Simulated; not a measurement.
**C2H6AlF (SMILES C[CH2][AlH][F]): density, localisation and related maps**

```xyz
10

C    -0.9146    1.2546   -0.3527
C    -1.6120    0.1647   -1.1773
Al   -0.4725   -0.8784   -2.3690
F    -1.1897   -2.0545   -3.3163
H    -1.6192    1.7973    0.2997
H    -0.4265    2.0071   -0.9941
H    -0.1287    0.8384    0.2993
H    -2.4259    0.6016   -1.7888
H    -2.1363   -0.5486   -0.5108
H     1.0961   -0.7226   -2.5334
```

Geometry: r2SCAN-D4/def2-SVP.

Level of theory: isolated molecule in a Gaussian basis; Kohn-Sham density functional theory, functional PBE0.

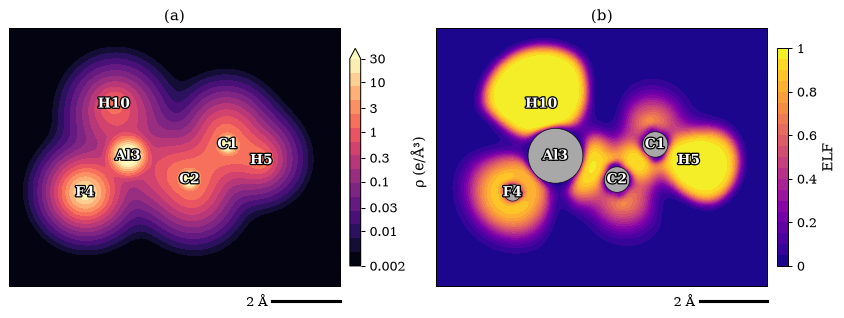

Figure 1. (a) total electron density; (b) ELF on the plane of atoms C2, C1 and H5. Grey discs cover the atomic cores in the ELF map.

Q: Read the bonding off the picture.

A: Atoms in the plane: C, Al, F and H.
C–C (1.53 Å): the density is about 1.6 e/Å³ at the midpoint; the ELF peaks at about 0.95 between the atoms, as expected for a shared electron pair.
Al–F (1.67 Å): ρ at the midpoint is about 0.87 e/Å³; the ELF peaks at about 0.85 in the valence shell of F, 0.6 Å from its nucleus, and is about 0.35 at the midpoint.
C–Al (1.95 Å): ρ is about 0.74 e/Å³ halfway; the ELF peaks at about 0.95 between the atoms: a polar covalent bond.
C–H (1.10 Å): ρ is about 1.9 e/Å³ halfway; the ELF climbs to about 1 towards the hydrogen, as it does in any bond to H (a covalent bond by its length).
Al–H (1.58 Å): the density is about 0.55 e/Å³ at the midpoint; the ELF climbs to about 1 towards the hydrogen.
The ELF also peaks beside F4, away from the bonds: lone-pair regions.

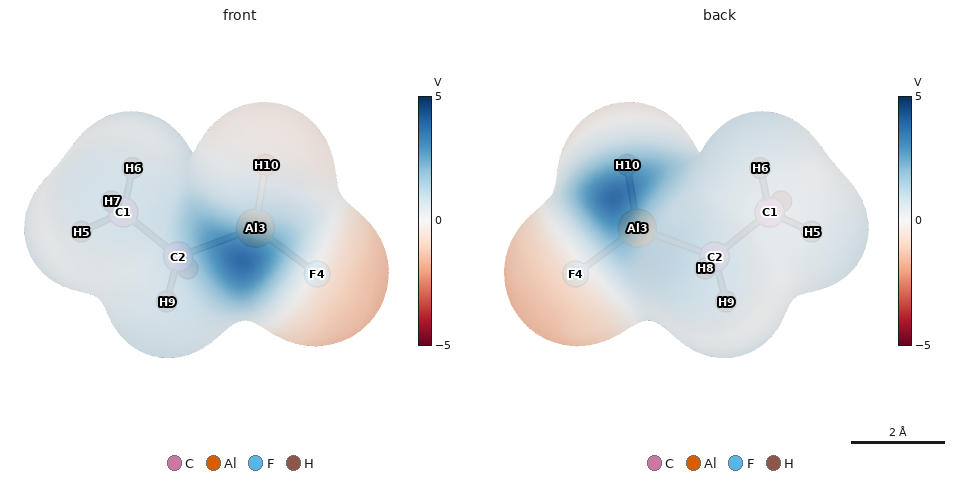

Figure 2. The molecular electrostatic potential painted on the density surface at 0.002 e/bohr³, seen from the front and from behind; the colour scale runs from red (negative) to blue (positive).

Q: Where is the surface potential most negative and most positive?

A: The most negative region (about −1.5 V) lies over F4, the most positive (about +3.9 V) over Al3.

Q: What dipole moment does the calculation give?

A: Its dipole moment is 1.98 D.

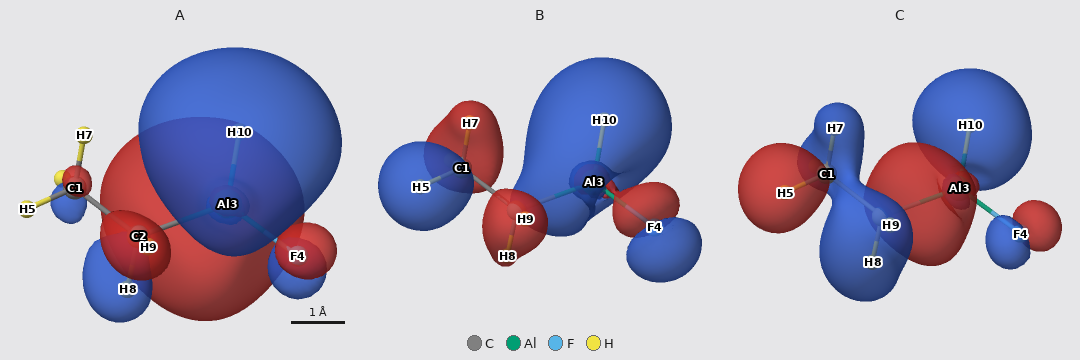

Figure 3. Three frontier orbitals at ±0.06 Å⁻³ᐟ² (blue and red are the two phases), in no order.

Q: Which picture is the HOMO−1, the HOMO and the LUMO?

A: B is the HOMO−1 (−9.81 eV). By Hirshfeld shares it lies mainly on H10 (about 35 %), Al3 (about 30 %), F4 (about 10 %) and C1 (about 10 %). C is the HOMO (−7.87 eV). Its weight (Hirshfeld) is mainly on C2 (about 35 %), Al3 (about 20 %), H10 (about 15 %) and C1 (about 10 %). A is the LUMO (−0.95 eV). It lies mainly on Al3 (about 75 %) and H10 (about 10 %).

Q: What is the HOMO–LUMO gap?

A: 6.92 eV between the orbital energies.

The run behind this (10 atoms in its input) took 9.3 s of wall time on one thread of Arm Neoverse V2. Launch command: `dft run input.yaml --threads 1 --pin off --max-ram 2610MiB --events-out events.jsonl --progress --plain --runs-dir runs`. The host was shared, and the program was a development build.
